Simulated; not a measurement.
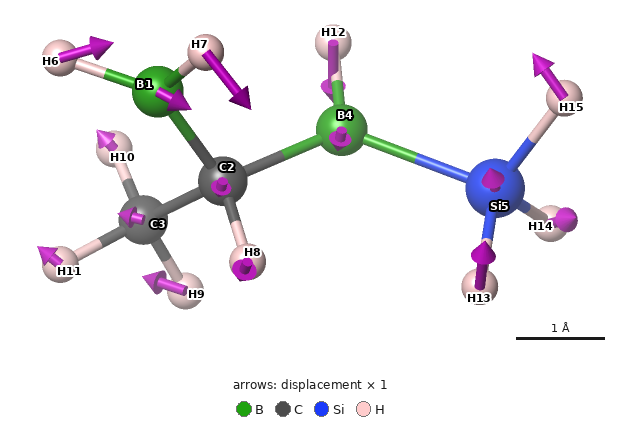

A relaxation of C$_{2}$H$_{10}$B$_{2}$Si. The starting structure is drawn; purple arrows show the displacements, at their true length. The two geometries are superimposed by the best rigid fit.

The picture is a ball-and-stick view, seen from a free direction.

The run prepares the start of a later molecular dynamics calculation, from a guessed geometry.

All numbers below come from RKS PBE0-D4/STO-3G. Settings: no spin polarisation; force threshold 0.02 eV/Å; at most 40 steps.

Question: Which element moves most?

Answer: Hydrogen: up to 0.88 Å, against 0.45 Å for boron.

Question: Describe the change and its energy.

Answer: Over 15 accepted moves (17 points after the start) the energy falls by 0.509 eV. The largest force component goes from 2.7 to 0.0092 eV/Å. The line search rejected the trial steps at points 8, 12 of the run, counted from 0. The largest move after the best rigid fit is that of H12, 0.88 Å. Largest moves by element: H 0.88 Å, B 0.45 Å, Si 0.35 Å, C 0.32 Å. Near-neighbour distances that change, for instance: B1–H7 1.228 → 1.174 Å, B4–Si5 1.912 → 1.961 Å, C2–H8 1.156 → 1.108 Å, B4–H12 1.223 → 1.175 Å. Bond angles that change, for instance: B1–C2–B4 112.3° → 104.0°, B4–Si5–H13 107.2° → 113.3°, B1–C2–C3 109.5° → 115.1°. Among other motions, groups turn about C2–B4 by about 40°. The run took 72 s on 1 thread of Arm Neoverse N1, with other jobs on the host, peak memory 0.12 GiB.

Limits of the set-up: STO-3G is a minimal basis, so the numbers are rough.
